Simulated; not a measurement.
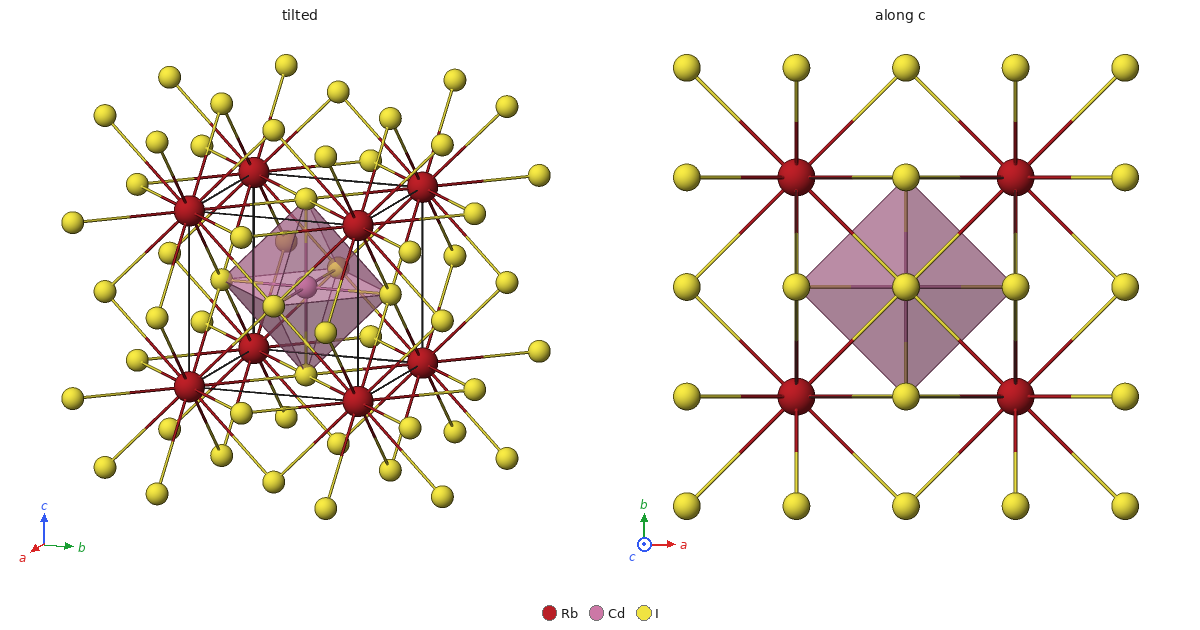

The figure gives a polyhedral picture of the atoms, viewed slightly off an axis and along the c axis. The wireframe shows the conventional unit cell. Some atoms of the next cells are drawn as well.

RbCdI₃, cubic perovskite, space group Pm-3m (No. 221), a = 5.951 Å, b = 5.951 Å, c = 5.951 Å, α = 90.00°, β = 90.00°, γ = 90.00°. The initial geometry was a structure type filled with these elements by a generator (whether the compound takes this form wasn't checked). Earlier steps of the study may have refined or changed the cell and positions. The program was used for an electronic-structure calculation on it.

This one geometry was computed with an electronic-structure code (DFT, plane waves, PAW) at three levels of theory: r2SCAN, PBE and HSE06. It was relaxed beforehand with r2SCAN.

How does the band gap change with the level of theory?

PBE: a metal; r2SCAN: a gap of 0.18 eV, indirect; HSE06: a gap of 0.59 eV, indirect.

Collect the results in a table.

| level | cutoff (eV) | k-mesh of the run's cell | gap (eV) | pressure (GPa) |
| --- | --- | --- | --- | --- |
| r2SCAN | 500 | 4×4×4 | 0.18 | 0.0 |
| PBE | 420 | 4×4×4 | metal | 0.6 |
| HSE06 | 420 | 4×4×4 | 0.59 | 0.1 |

Gaps are taken on the k-mesh, the band path or extra points of each run.

Wall times with 5 atoms in the input: PBE single point, 13 s; r2SCAN single point, 24 s; HSE06 single point, 11 min. They ran on 2 threads (processor not recorded). Each time covers all that its run computed. The program was a development build.
